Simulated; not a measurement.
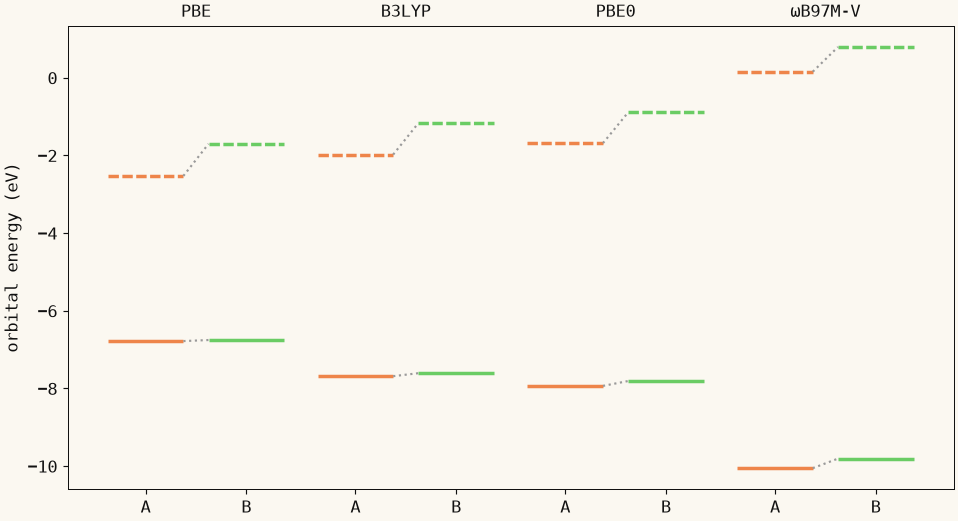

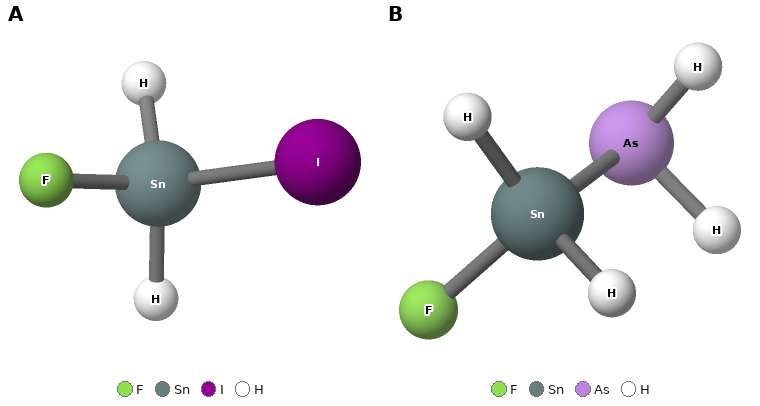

One change: A, SnH₂IF (SMILES [F][SnH2][I]), becomes B, SnAsH₄F (SMILES [F][SnH2][AsH2]). I on Sn is replaced by AsH₂. HOMO (solid) and LUMO (dashed) computed in def2-TZVPP at PBE0-D4/def2-TZVP geometries, both minima by their frequencies, gas phase. Empty levels above zero depend strongly on the basis.

> What does the change do to HOMO and LUMO?

PBE: the HOMO rises by 0.03 eV, the LUMO rises by 0.83 eV, and the separation goes from 4.25 to 5.05 eV. B3LYP: the HOMO rises by 0.08 eV, the LUMO rises by 0.81 eV, and the separation goes from 5.71 to 6.44 eV. PBE0: the HOMO rises by 0.13 eV, the LUMO rises by 0.79 eV, and the separation goes from 6.25 to 6.92 eV. ωB97M-V: the HOMO rises by 0.25 eV, the LUMO rises by 0.64 eV, and the separation goes from 10.21 to 10.60 eV.

> Do the functionals agree on the effect?

They agree on the direction for both levels; the HOMO shift lies between 0.03 and 0.25 eV and the LUMO shift between 0.64 and 0.83 eV, while the separations themselves differ by up to 6.0 eV between functionals.

Note: core potentials past krypton; spin-orbit coupling is left out, and with Sn and I it can shift these values.
